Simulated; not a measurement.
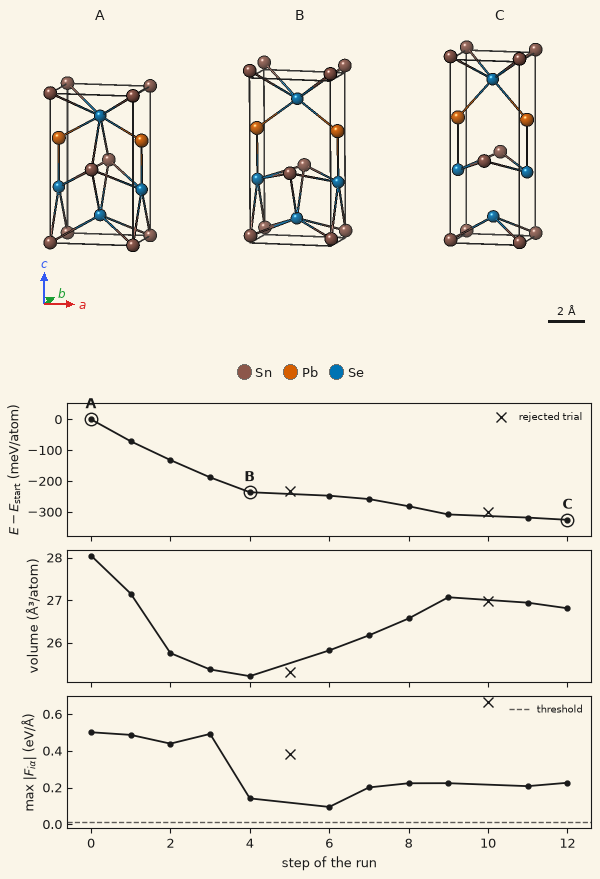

Frames of a relaxation of crystalline Sn₂PbSe₃ (built on the Y2Cu3Si-25 type type), marked on the history of the run. Style: ball-and-stick. Shown: the cell of the calculation, slightly off an axis.

Theory: DFT, PBEsol, plane waves, PAW.

The input:
```yaml
crystal:
  lattice:
    - [4.76265686, 0.0, 0.0]
    - [0.0, 4.18085894, 0.0]
    - [-0.01076027, 0.0, 8.45181165]
  atoms:
    - { symbol: Sn, position: [0.000102, 0.0, 0.001896] }
    - { symbol: Sn, position: [0.499754, 0.0, 0.499144] }
    - { symbol: Pb, position: [0.999764, 0.5, 0.669184] }
    - { symbol: Se, position: [0.499811, 0.5, 0.162215] }
    - { symbol: Se, position: [0.500087, 0.5, 0.825584] }
    - { symbol: Se, position: [0.000282, 0.5, 0.341978] }
kpoints:
  mp_grid: { grid: [4, 6, 4] }
hamiltonian:
  xc: pbesol
scf:
  occupations: { method: fermi_dirac, width: 0.03 }
relax:
  f_tol: 0.01
  cell: {}
  max_steps: 120
output:
  write_density: true
  write_potential: true
  elf: true
  volumetric_format: npy
```

Command:
```bash
dft run input.yaml --threads 2 --pin off --max-ram 2211MiB --backend cpu --events-out ev --progress --plain --runs-dir out
```

### What happens along the run?

The run was cut off at its time limit before the relaxation converged, so the last structure is only a point on the way. After 10 accepted moves (12 points after the start) the energy has fallen by 326 meV per atom. The largest force component goes from 0.5 to 0.23 eV/Å. Pressure: −1.49 GPa at the start and 0.09 GPa at the end. The line search rejected the trial steps at points 5, 10 of the run. The atom that moves furthest relative to the cell is Se5 (0.50 Å along +c). By element the largest moves are Se 0.50 Å, Sn 0.48 Å, Pb 0.11 Å. The drawn cell changes as follows: a 4.763 → 3.974 Å (−16.6 %), b 4.181 → 3.904 Å (−6.6 %), c 8.452 → 10.368 Å (+22.7 %); the volume changes by −4.4 %. Near-neighbour distances that change, for instance: Sn2–Se5 3.462 → 4.782 Å, Sn1–Se6 3.554 → 4.184 Å, Sn2–Se6 3.433 → 2.896 Å, Sn2–Se6 (another image) 3.439 → 2.915 Å. Bond angles that change, for instance: Pb3–Se5–Pb3 121.9° → 83.4°, Se5–Pb3–Se5 121.9° → 83.4°, Pb3–Se5–Se4 118.9° → 138.9°. The space group stays Pm (No. 6). Cost: 9.3 min on 2 threads of AMD EPYC (Zen 3), with other jobs on the host, peak memory 0.63 GiB. From step 0 to 4: Sn2 moves most (0.63 Å), volume −10.1 %, energy −236 meV per atom. From step 4 to 12: Sn1 moves most (0.28 Å), volume +6.3 %, energy −89.5 meV per atom.

```csv
step,"E − E(0), meV/atom","largest force component, eV/Å","pressure, GPa","volume, Å³/atom",note
0,0.00,0.5012,-1.49,28.049,
1,-71.11,0.4869,-1.64,27.153,
2,-132.00,0.4392,0.04,25.754,
3,-188.04,0.4921,0.65,25.369,
4,-236.20,0.1411,1.61,25.212,
5,-232.66,0.3826,2.29,25.299,rejected
6,-247.46,0.0944,0.37,25.817,
7,-258.35,0.2007,-0.01,26.171,
8,-281.60,0.2234,-0.24,26.568,
9,-308.23,0.2238,-0.19,27.068,
10,-300.46,0.6669,0.83,26.985,rejected
11,-318.37,0.2077,-0.03,26.940,
12,-325.66,0.2260,0.09,26.809,
```
